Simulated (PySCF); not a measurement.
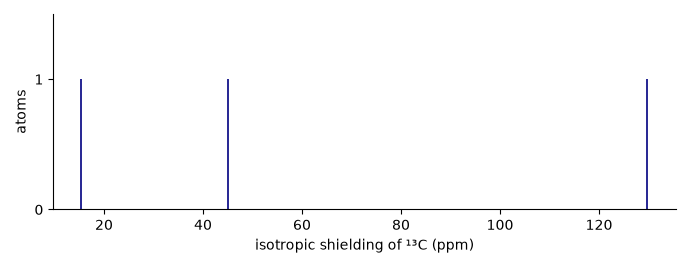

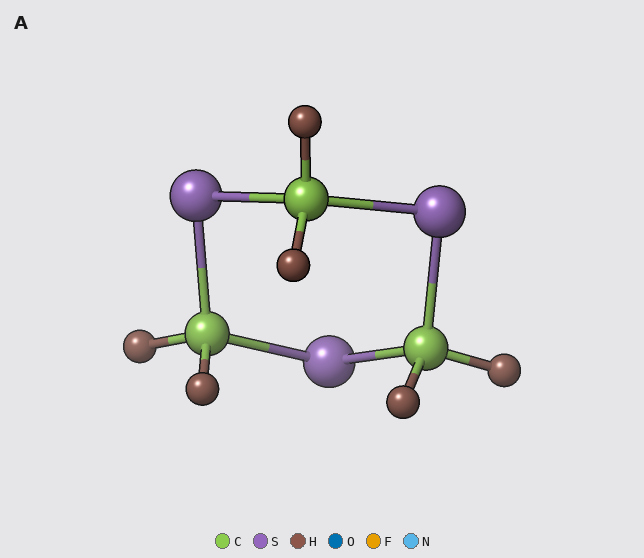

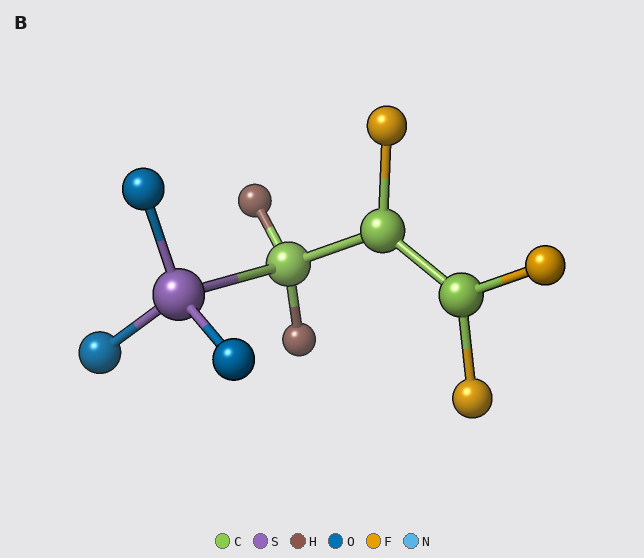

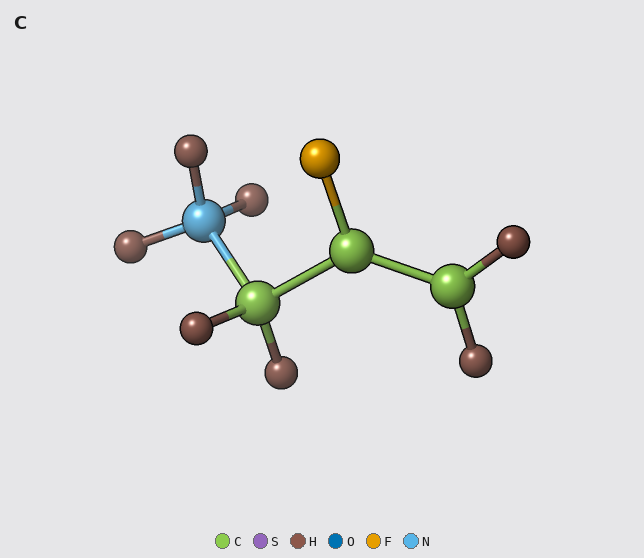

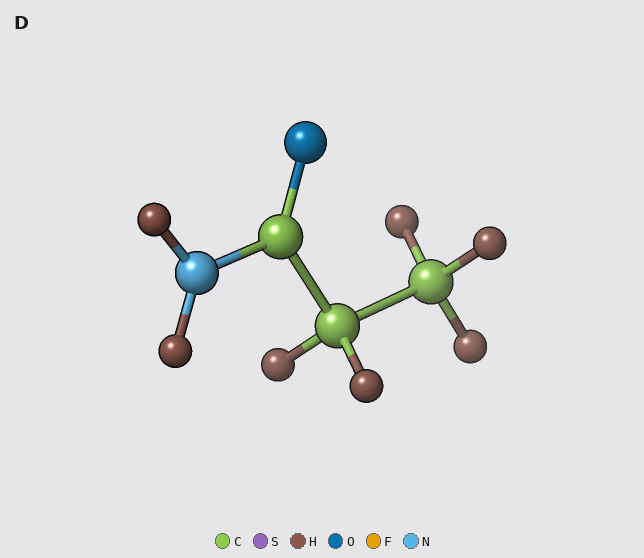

The sticks are computed shieldings of one of the molecules, for one fixed geometry (GFN2-xTB) with near-equal lines merged to their mean. Low shielding means a high chemical shift. Method: GIAO PBE0/pcSseg-1 NMR shielding, non-relativistic, gas phase (PySCF 2.14.0).

**Which molecule gives this pattern?**

B, `O=S(=O)([O-])CC(F)=C(F)F`. Its 3 C atoms give lines at 15.4, 45.1, 129.7 ppm.

Time and hardware: 4 timed runs behind this (PBE0/pcSseg-1 NMR shielding; inputs of 12 atoms) took 8.2 to 34 s of wall time each, on one thread (processor not recorded).
